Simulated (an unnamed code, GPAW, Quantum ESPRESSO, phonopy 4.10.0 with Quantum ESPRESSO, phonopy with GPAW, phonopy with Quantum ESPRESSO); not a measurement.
**LiTa (Pm-3m): modes at Γ in several programs**

Aim: the zone-centre modes of LiTa (Pm-3m) from the forces on displaced atoms, in more than one program.

Calculated with Quantum ESPRESSO 7.5; DFT PBEsol, scalar-relativistic, plane waves, PseudoDojo norm-conserving pseudopotentials (first level).

The structure was built from a prototype and need not be the compound's stable phase.

### Step 1. The structure

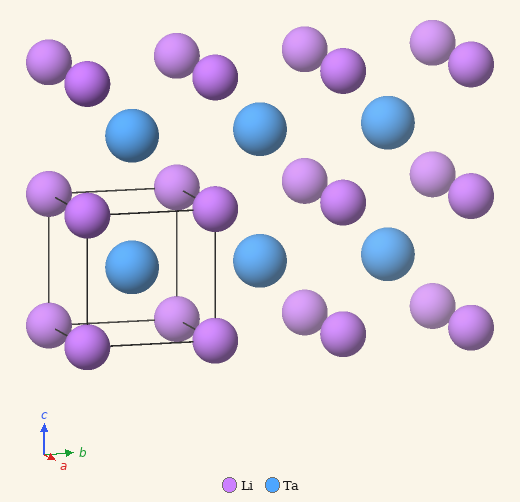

Start, viewed slightly off an axis; lithium purple, tantalum blue. 1×3×2 cells are drawn. Some periodic images of atoms are drawn too.

### Step 2. A first look

A cheap run with smearing and empty bands tells whether the crystal has a gap, which sets the smearing width and the k meshes later on.

This step: DFT PBEsol, scalar-relativistic, plane waves, PAW; PAW set soft_1 (unnamed code).

File input.yaml:

```yaml
crystal:
  lattice:
    - [3.33372218, 0.0, 0.0]
    - [0.0, 3.33372218, 0.0]
    - [0.0, 0.0, 3.33372218]
  atoms:
    - { symbol: Li, position: [0.0, 0.0, 0.0] }
    - { symbol: Ta, position: [0.5, 0.5, 0.5] }
kpoints:
  mp_grid: { grid: [6, 6, 6] }
hamiltonian:
  xc: pbesol
  pseudopotentials: { kind: paw, paw: { folder: soft_1 }, xc_functional: pbe }
scf:
  occupations: { method: gaussian, width: 0.1 }
output:
  forces: true
  stress: true
  eigenvalues: true
```

On the command line:

```bash
$ dft run input.yaml --threads 4 --pin off --max-ram 9216MiB --backend cpu --events-out ev --progress --plain --runs-dir out
```

Numbers of over 12 decimals in the logs are rounded to 6 here.

The log of the run:

```text
Engine: dft, aarch64-unknown-linux-gnu
Pseudopotentials: kind: paw
Pseudopotential: Li, paw, valence charge 3, recommended cutoff 420 eV (normal), soft_1/Li.paw
Pseudopotential: Ta, paw, valence charge 13, recommended cutoff 420 eV (normal), soft_1/Ta.paw
Functional definition: PBEsol
  exchange = pbesol_x
  correlation = pbesol_c
Crystal: 2 atoms, lattice volume = 37.050 Å³
Basis set: ecut = 420 eV, 739 PW (Γ), exchange–correlation on 48×48×48 points (8 copies of the dense FFT grid, shifted against one another)
Bands: 12, of which v1, the nominal top of the filled ones, is band 8 counted from 1 (7 counted from 0)
Symmetry: 48 space group operations
Space group: Pm-3m (ITA 221), of the structure as read, at distance tolerance 3.3e-5 Å
k-points: 20 of 216
Non-local potential: Li, projectors of the file, l = 0: 3, l = 1: 2, l = 2: 1
Non-local potential: Ta, projectors of the file, l = 0: 3, l = 1: 2, l = 2: 2, l = 3: 1
[...]
E_ewald      = -1225.821127
  E_core_change = 0.213713  (= ΣΔE_core)
  E_smearing   = -0.003656  (= −TS)
  E_closure    = 0.000000  (closes the sum)
  Σ components = -10008.486093   (vs F -10008.486093, Δ=0.00e0)
--- Forces (eV/Å), atoms counted from 1 ---
  atom   1  Li    -0.00000000     0.00000000     0.00000000
  atom   2  Ta     0.00000000    -0.00000000     0.00000000
  max |Σ_I F_I| component: 2.73e-29 eV/Å
--- Stress (GPa, compression-positive) ---
      -16.820352      -0.000000       0.000000
       -0.000000     -16.820352       0.000000
        0.000000       0.000000     -16.820352
  P = ⅓ Tr σ = -16.8204 GPa (-168.204 kbar)
--- Band table (eV; the first three rows and the last of 20) ---
  k-point 0: bands = [... 4 lower, -25.3283, 3.3918, 7.9111, 7.9111, 12.0303, 12.0303, 12.0303, 15.9562]
  k-point 1: bands = [... 4 lower, -25.3247, 3.7856, 8.0399, 8.1075, 11.3619, 11.3619, 12.0775, 15.0139]
  k-point 2: bands = [... 4 lower, -25.3176, 4.6747, 8.3202, 8.4347, 10.4515, 10.4515, 12.1742, 13.8257]
  k-point 19: bands = [... 4 lower, -25.4623, 7.4020, 7.4020, 7.4020, 13.4324, 13.4324, 14.2357, 14.2357]
[key lines of the parts left out:]
SCF converged after 7 iterations
Free energy (F): -10008.486093 eV
Fermi energy:    9.329753 eV
```

It took 0.4 s on 4 threads of Arm Neoverse V2, shared host; peak memory 0.27 GiB.

Worked out from the results:

```
pressure          : -16.82 GPa
volume per atom   : 18.53 Å³
gap on the k-mesh : 0 eV
```

No gap opens on this mesh, so smearing is kept; the start stands at -17 GPa.

### Step 3. The level's own cell, Quantum ESPRESSO PBEsol

A level has its own equilibrium cell, which is sought here; levels that aren't relaxed below take the first one's cell. Plane waves with PseudoDojo NC potentials: the basis doesn't move with the atoms and converges with the cutoff.

This step: DFT PBEsol, scalar-relativistic, plane waves, PseudoDojo norm-conserving pseudopotentials (Quantum ESPRESSO 7.5).

File relax.py:

```python
import os
import numpy as np
from ase.io import read, write
from ase.calculators.espresso import Espresso, EspressoProfile
from ase.constraints import FixSymmetry
from ase.optimize import BFGS
from ase.filters import FrechetCellFilter

def calculator(label):
    return Espresso(profile=EspressoProfile(command='mpirun -n 4 pw.x -nk 4', pseudo_dir=os.path.abspath('pseudo')), directory=label,
                    pseudopotentials={'Li': 'Li.upf', 'Ta': 'Ta.upf'}, kpts=(12, 12, 12),
                    input_data=dict(ecutwfc=77.0, ecutrho=308.0, occupations='smearing', smearing='fd', degauss=0.00735, conv_thr=1e-10,
                                    mixing_beta=0.7, electron_maxstep=200, tprnfor=True, tstress=True, disk_io='none'))

atoms = read('POSCAR')
atoms.set_constraint(FixSymmetry(atoms, symprec=1e-3))
atoms.calc = calculator('relax')
opt = BFGS(FrechetCellFilter(atoms), trajectory='relax.traj')
if not opt.run(fmax=0.002, steps=80):
    raise RuntimeError('relaxation not converged')
print('cell', atoms.cell.cellpar().round(4), 'volume per atom', round(atoms.get_volume() / len(atoms), 4))
```

File POSCAR:

```
Li Ta
 1.0000000000000000
     3.3337221800000001    0.0000000000000000    0.0000000000000000
     0.0000000000000000    3.3337221800000001    0.0000000000000000
     0.0000000000000000    0.0000000000000000    3.3337221800000001
 Li  Ta 
   1   1
Direct
  0.0000000000000000  0.0000000000000000  0.0000000000000000
  0.4999999999999999  0.4999999999999999  0.4999999999999999
```

On the command line:

```bash
$ python relax.py
```

The log of the run:

```text
[clock times left out]
Step          Energy          fmax
BFGS:    0    -1963.715192        1.893580
BFGS:    1    -1963.858704        1.640847
BFGS:    2    -1964.161825        0.699234
BFGS:    3    -1964.204853        0.134393
BFGS:    4    -1964.206641        0.008124
BFGS:    5    -1964.206646        0.000107
cell [ 3.0786  3.0786  3.0786 90.     90.     90.    ] volume per atom 14.5897
```

The steps of the relaxation:

```
step  energy less that of the first step (eV)  volume (Å³)
   1                                   0.0000        37.05
   2                                  -0.1435        35.58
   3                                  -0.4466        27.34
   4                                  -0.4897        29.58
   5                                  -0.4914        29.20
   6                                  -0.4915        29.18
```

```
conventional cell, symmetrised  before  after   change
                         a (Å)   3.334  3.079   -7.7 %
                         b (Å)   3.334  3.079   -7.7 %
                         c (Å)   3.334  3.079   -7.7 %
              volume (Å³/atom)   18.53  14.59  -21.2 %
```

Final coordinates:

```
Li Ta
1.0
     3.07864    0.00000    0.00000
     0.00000    3.07864    0.00000
     0.00000    0.00000    3.07864
Li Ta
1 1
Direct
  0.00000 0.00000 0.00000
  0.50000 0.50000 0.50000
```

Worked out from the results:

| Property | Result |
| --- | --- |
| volume per atom | 14.59 Å³ |

The cutoff is raised for this step, since the stress converges more slowly than the forces and a low one would shrink the cell.

### Step 4. Displaced cells, Quantum ESPRESSO PBEsol (own cell)

At the zone centre all cells move alike, so single atoms of the unit cell are moved, by 0.03 Å along the few directions that symmetry leaves unlike.

File forces.py:

```python
import os
import numpy as np
from ase.io import read, write
from ase.calculators.espresso import Espresso, EspressoProfile
from glob import glob

def calculator(label):
    return Espresso(profile=EspressoProfile(command='mpirun -n 4 pw.x -nk 4', pseudo_dir=os.path.abspath('pseudo')), directory=label,
                    pseudopotentials={'Li': 'Li.upf', 'Ta': 'Ta.upf'}, kpts=(12, 12, 12),
                    input_data=dict(ecutwfc=66.0, ecutrho=264.0, occupations='smearing', smearing='fd', degauss=0.00735, conv_thr=1e-10,
                                    mixing_beta=0.7, electron_maxstep=200, tprnfor=True, tstress=False, disk_io='none'))

forces = []
for name in sorted(glob('POSCAR-*')):
    atoms = read(name, format='vasp')
    atoms.calc = calculator(name.replace('POSCAR', 'disp'))
    forces.append(atoms.get_forces())
    print(name, 'energy', round(atoms.get_potential_energy(), 6), 'eV  largest force', round(float(abs(forces[-1]).max()), 5), 'eV/A', flush=True)
np.save('forces.npy', np.array(forces))
```

File POSCAR:

```
Li Ta
 1.0000000000000000
     3.0786386999999986    0.0000000000000000    0.0000000000000000
     0.0000000000000000    3.0786386999999986    0.0000000000000000
     0.0000000000000000    0.0000000000000000    3.0786386999999986
 Li  Ta 
   1   1
Direct
  0.0000000000000000  0.0000000000000000  0.0000000000000000
  0.5000000000000000  0.5000000000000000  0.5000000000000000
```

File displace.py:

```python
import phonopy
from phonopy.interface.calculator import read_crystal_structure, write_supercells_with_displacements

cell, info = read_crystal_structure('POSCAR', interface_mode='vasp')
ph = phonopy.Phonopy(cell, supercell_matrix=[1, 1, 1], primitive_matrix='P')
ph.generate_displacements(distance=0.03)
write_supercells_with_displacements('vasp', ph.supercell, ph.supercells_with_displacements)
ph.save('phonopy_disp.yaml')
print(len(ph.supercells_with_displacements), 'displaced supercells of', len(ph.supercell), 'atoms')
```

On the command line:

```bash
$ python displace.py
$ python forces.py
```

The log of the run:

```text
POSCAR-001 energy -1964.200288 eV  largest force 0.18043 eV/A
POSCAR-002 energy -1964.200288 eV  largest force 0.18044 eV/A
```

The largest force component is 0.18 eV/Å.

### Step 5. From forces to phonons, Quantum ESPRESSO PBEsol (own cell)

Forces over shifts give the constants, symmetry fills in the rest, and the drift of the forces is removed so that the acoustic modes vanish at Γ.

File phonons.py:

```python
import numpy as np
import phonopy

ph = phonopy.load('phonopy_disp.yaml', produce_fc=False, is_nac=False)
f = np.load('forces.npy')
ph.forces = f - f.mean(axis=1, keepdims=True)
ph.produce_force_constants()
ph.symmetrize_force_constants()
ph.run_qpoints([[0, 0, 0]])
print('THz', np.round(ph.qpoints.frequencies[0], 3))
ph.set_irreps([0, 0, 0], degeneracy_tolerance=0.05)
ph.show_irreps()
```

On the command line:

```bash
$ python phonons.py
```

The log of the run:

```text
THz [-0.    -0.     0.    14.829 14.829 14.829]

-------------------------------
  Irreducible representations
-------------------------------
q-point: [0. 0. 0.]
Point group: m-3m
Point group at q-point: m-3m

Original rotation matrices:

     1         2         3         4         5         6
 --------  --------  --------  --------  --------  --------
  1  0  0  -1  0  0   0 -1  0   0  1  0  -1  0  0   1  0  0
  0  1  0   0 -1  0   1  0  0  -1  0  0   0 -1  0   0  1  0
  0  0  1   0  0 -1   0  0  1   0  0 -1   0  0  1   0  0 -1

     7         8         9        10        11        12
 --------  --------  --------  --------  --------  --------
  0  1  0   0 -1  0   1  0  0  -1  0  0   0 -1  0   0  1  0
 -1  0  0   1  0  0   0 -1  0   0  1  0  -1  0  0   1  0  0
  0  0  1   0  0 -1   0  0 -1   0  0  1   0  0 -1   0  0  1

    13        14        15        16        17        18
 --------  --------  --------  --------  --------  --------
 -1  0  0   1  0  0   0  1  0   0 -1  0   0  0  1   0  0 -1
  0  1  0   0 -1  0   1  0  0  -1  0  0   1  0  0  -1  0  0
  0  0 -1   0  0  1   0  0 -1   0  0  1   0  1  0   0 -1  0

    19        20        21        22        23        24
 --------  --------  --------  --------  --------  --------
  0  0  1   0  0 -1   0  0  1   0  0 -1   0  0  1   0  0 -1
  0 -1  0   0  1  0  -1  0  0   1  0  0   0  1  0   0 -1  0
  1  0  0  -1  0  0   0 -1  0   0  1  0  -1  0  0   1  0  0

    25        26        27        28        29        30
 --------  --------  --------  --------  --------  --------
  0  0 -1   0  0  1   0  0 -1   0  0  1   0  0 -1   0  0  1
  1  0  0  -1  0  0   0 -1  0   0  1  0  -1  0  0   1  0  0
  0 -1  0   0  1  0  -1  0  0   1  0  0   0  1  0   0 -1  0

    31        32        33        34        35        36
 --------  --------  --------  --------  --------  --------
  0  0 -1   0  0  1   0  1  0   0 -1  0   1  0  0  -1  0  0
[...]
37        38        39        40        41        42
 --------  --------  --------  --------  --------  --------
[...]
43        44        45        46        47        48
 --------  --------  --------  --------  --------  --------
[...]
Transformation matrix:

 1.000  0.000  0.000
 0.000  1.000  0.000
 0.000  0.000  1.000

Rotation matrices after transformation matrix:

     E         i        C4        S4       C4^2       sgh
 --------  --------  --------  --------  --------  --------
[...]
C4        S4       C4^2       sgh       C2        sgd
 --------  --------  --------  --------  --------  --------
[...]
C4^2       sgh       C2        sgd       C3        S6
 --------  --------  --------  --------  --------  --------
[...]
C2        sgd       C3        S6        C4        S4
 --------  --------  --------  --------  --------  --------
[...]
C3        S6        C2        sgd       C3        S6
 --------  --------  --------  --------  --------  --------
[...]
C4        S4        C3        S6        C4        S4
 --------  --------  --------  --------  --------  --------
[...]
0  1  0   0 -1  0   0  0  1   0  0 -1   0  0  1   0  0 -1
  1  0  0  -1  0  0   1  0  0  -1  0  0   0 -1  0   0  1  0

    C3        S6        C2        sgd       C3        S6
 --------  --------  --------  --------  --------  --------
  0 -1  0   0  1  0  -1  0  0   1  0  0   0 -1  0   0  1  0
  0  0  1   0  0 -1   0  0  1   0  0 -1   0  0 -1   0  0  1
 -1  0  0   1  0  0   0  1  0   0 -1  0   1  0  0  -1  0  0

    C2        sgd       C3        S6        C4        S4
 --------  --------  --------  --------  --------  --------
 -1  0  0   1  0  0   0  1  0   0 -1  0   1  0  0  -1  0  0
  0  0 -1   0  0  1   0  0 -1   0  0  1   0  0 -1   0  0  1
  0 -1  0   0  1  0  -1  0  0   1  0  0   0  1  0   0 -1  0

Character table:

  1 (  -0.000): T1u
    ( 3,   0.0) ( 3, 180.0) ( 1,   0.0) ( 1, 180.0) ( 1, 180.0) ( 1,   0.0)
    ( 1,   0.0) ( 1, 180.0) ( 1, 180.0) ( 1,   0.0) ( 1, 180.0) ( 1,   0.0)
    ( 1, 180.0) ( 1,   0.0) ( 1, 180.0) ( 1,   0.0) ( 0,   0.0) ( 0,   0.0)
    ( 1, 180.0) ( 1,   0.0) ( 0,   0.0) ( 0,   0.0) ( 1,   0.0) ( 1, 180.0)
    ( 0,   0.0) ( 0,   0.0) ( 1, 180.0) ( 1,   0.0) ( 0,   0.0) ( 0,   0.0)
    ( 1,   0.0) ( 1, 180.0) ( 0,   0.0) ( 0,   0.0) ( 1,   0.0) ( 1, 180.0)
    ( 0,   0.0) ( 0,   0.0) ( 1, 180.0) ( 1,   0.0) ( 0,   0.0) ( 0,   0.0)
    ( 1, 180.0) ( 1,   0.0) ( 0,   0.0) ( 0,   0.0) ( 1,   0.0) ( 1, 180.0)

  4 (  14.829): T1u
    ( 3,   0.0) ( 3, 180.0) ( 1,   0.0) ( 1, 180.0) ( 1, 180.0) ( 1,   0.0)
    ( 1,   0.0) ( 1, 180.0) ( 1, 180.0) ( 1,   0.0) ( 1, 180.0) ( 1,   0.0)
    ( 1, 180.0) ( 1,   0.0) ( 1, 180.0) ( 1,   0.0) ( 0,   0.0) ( 0,   0.0)
    ( 1, 180.0) ( 1,   0.0) ( 0,   0.0) ( 0,   0.0) ( 1,   0.0) ( 1, 180.0)
    ( 0,   0.0) ( 0,   0.0) ( 1, 180.0) ( 1,   0.0) ( 0,   0.0) ( 0,   0.0)
    ( 1,   0.0) ( 1, 180.0) ( 0,   0.0) ( 0,   0.0) ( 1,   0.0) ( 1, 180.0)
    ( 0,   0.0) ( 0,   0.0) ( 1, 180.0) ( 1,   0.0) ( 0,   0.0) ( 0,   0.0)
    ( 1, 180.0) ( 1,   0.0) ( 0,   0.0) ( 0,   0.0) ( 1,   0.0) ( 1, 180.0)
```

Numbers from this step:

* highest optical zone-centre mode (no LO-TO term): 494.6 cm⁻¹
* lowest optical zone-centre mode: 494.6 cm⁻¹

No LO-TO term; unit eigenvectors of the mass-weighted matrix. The modes at Γ (shares of kinetic energy by element, %):

```
mode  frequency (cm⁻¹)  symmetry  Li %  Ta %
   1               0.0       T1u     4    96
   2               0.0       T1u     4    96
   3               0.0       T1u     4    96
   4             494.6       T1u    96     4
   5             494.6       T1u    96     4
   6             494.6       T1u    96     4
```

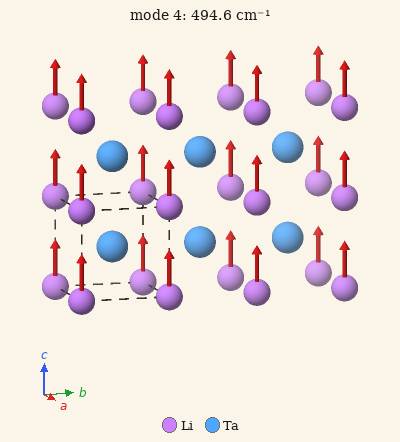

Displacement patterns of mode 4 at Γ; arrows are exaggerated. 1×3×2 cells are drawn. Some periodic images of atoms are drawn too.

The lowest optical mode at Γ lies at 495 cm⁻¹.

### Step 6. Displaced cells, GPAW LDA szp(dzp)

Atomic orbitals (szp(dzp)) on a grid make a smaller and less complete basis than plane waves.

This step: DFT LDA, scalar-relativistic, numerical atomic orbitals (szp(dzp)), GPAW PAW setups (GPAW 26.7.0).

File forces.py:

```python
import os
import numpy as np
from ase.io import read, write
from gpaw import GPAW, FermiDirac
from glob import glob
from ase.parallel import parprint, world

def calculator(label):
    return GPAW(mode='lcao', basis='szp(dzp)', h=0.14, xc='LDA', kpts={'size': (14, 14, 14), 'gamma': True},
                occupations=FermiDirac(0.1), convergence={'density': 1e-7}, maxiter=200, txt=label + '.txt')

forces = []
for name in sorted(glob('POSCAR-*')):
    atoms = read(name, format='vasp')
    atoms.calc = calculator(name.replace('POSCAR', 'disp'))
    forces.append(atoms.get_forces())
    parprint(name, 'energy', round(atoms.get_potential_energy(), 6), 'eV  largest force', round(float(abs(forces[-1]).max()), 5), 'eV/A', flush=True)
if world.rank == 0:
    np.save('forces.npy', np.array(forces))
```

POSCAR is that of step 4.

displace.py is that of step 4.

On the command line:

```bash
$ python displace.py
$ mpirun -n 4 gpaw python forces.py
```

The log of the run:

```text
POSCAR-001 energy -11.096312 eV  largest force 0.18202 eV/A
POSCAR-002 energy -11.096295 eV  largest force 0.18286 eV/A
```

Worked out from the results:

* net force left over, by displaced cell: 2.00e-5, 8.50e-4 eV/Å

The largest force component is 0.18 eV/Å.

(Continued in part 2 of 2.)

[Host names and launcher messages were left out of these logs when they were recorded.]

[Logs are printed without paths, hosts, clocks, repeated set-up lines and the standing remarks that a program may print on its own settings, such as how far it seeks lower states.]

[Hosts, paths, dates, database ids (printed as entryN), source tags and the programs' standing remarks are cut or masked in the printed files.]
